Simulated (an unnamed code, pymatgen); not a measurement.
**What cell gives these lines?**

A single-phase powder gives the lines below with neutrons of λ = 1.909 Å. Its formula is ZnBiH6.

Calculated pattern (pymatgen): kinematic powder neutron diffraction, constant wavelength, bound coherent scattering lengths of natural elements, Lorentz factor 1/(sin² θ cos θ), nuclear scattering alone, no thermal factor. In this Laue class inequivalent planes fall at the same angle; a line is named by one strong member, which may differ between radiations. Listed are lines of intensity 0.5 or more between 0° and 120°, the first 20.

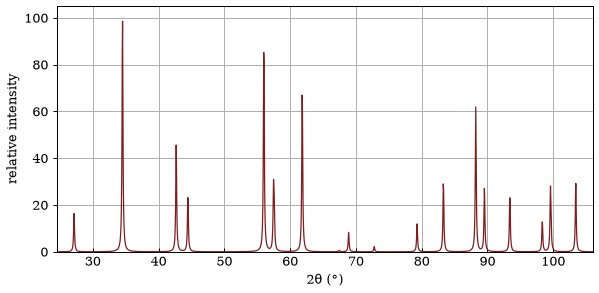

| 2θ (°) | d (Å) | I |
| --- | --- | --- |
| 27.153 | 4.0661 | 16.5 |
| 34.515 | 3.2175 | 100.0 |
| 42.679 | 2.6230 | 45.7 |
| 44.458 | 2.5231 | 24.2 |
| 56.003 | 2.0330 | 89.8 |
| 57.469 | 1.9854 | 24.9 |
| 57.579 | 1.9820 | 15.4 |
| 61.839 | 1.8576 | 69.2 |
| 67.472 | 1.7187 | 0.7 |
| 68.892 | 1.6875 | 8.3 |
| 72.787 | 1.6087 | 2.2 |
| 79.297 | 1.4959 | 11.9 |
| 83.299 | 1.4363 | 30.1 |
| 88.218 | 1.3714 | 61.8 |
| 89.537 | 1.3554 | 27.0 |
| 93.402 | 1.3115 | 24.8 |
| 98.333 | 1.2615 | 13.3 |
| 99.574 | 1.2499 | 25.7 |
| 99.668 | 1.2491 | 5.3 |
| 103.422 | 1.2161 | 29.4 |

Q: What are the crystal system, the lattice parameters and the possible space groups?

The lines index on hexagonal axes, where 1/d² = 4(h² + hk + k²)/(3a²) + l²/c². Least squares over the listed lines gives 4/(3a²) = 0.032200 and 1/c² = 0.028286 Å⁻².

```
 2θ (°)  1/d² obs  hkl  1/d² calc
 27.153   0.06048  101    0.06049
 34.515   0.09660  110    0.09660
 42.679   0.14534  012    0.14534
 44.458   0.15709  021    0.15708
 56.003   0.24194  202    0.24194
 57.469   0.25368  211    0.25368
 57.579   0.25457  003    0.25457
 61.839   0.28980  300    0.28980
 67.472   0.33854  122    0.33854
 68.892   0.35117  113    0.35117
 72.787   0.38640  220    0.38640
 79.297   0.44688  131    0.44688
 83.299   0.48477  104    0.48477
 88.218   0.53174  312    0.53174
 89.537   0.54437  033    0.54437
 93.402   0.58137  024    0.58137
 98.333   0.62834  042    0.62834
 99.574   0.64008  321    0.64008
 99.668   0.64097  223    0.64097
103.422   0.67619  410    0.67620
```

Cell: a = 6.4349 Å, c = 5.9459 Å; volume 213.2 Å³.

All indices obey -h+k+l=3n, so the lattice is rhombohedrally centred (R). The space group sets no further condition on zones or rows. Absences alone leave R3, R-3, R32, R3m and R-3m; intensities must choose among them.

In the model, 3 formula units of ZnBiH6 fill the cell, 8.9 Å³ a site, density 6.55 g/cm³.

Structure used (ZnBiH6, R-3m (no. 166)):

```
site  atom       x       y       z
  3b    Bi       0       0     1/2
  3a    Zn       0       0       0
 18h     H  0.2051  0.4101  0.5126
```

The structure is made up (other elements in a known structure type) and was relaxed with DFT (PBEsol) in that symmetry; it need not be stable.

Wall times of the underlying runs (ZnBiH6), all on 4 threads of AMD EPYC 7B13 (Zen 3), shared host:

| program | run | level | atoms | k-mesh | cutoff | wall time |
| --- | --- | --- | --- | --- | --- | --- |
| pymatgen | neutron powder pattern | – | – | – | – | 1.7 s |
| unnamed code | cell relaxation | PBEsol | 8 | 7×7×7 | 420 eV | 6.5 s |

[Logs are printed without paths, hosts, clocks, repeated set-up lines and the standing remarks that a program may print on its own settings, such as how far it seeks lower states.]

[A formula made up here can match a known compound.]
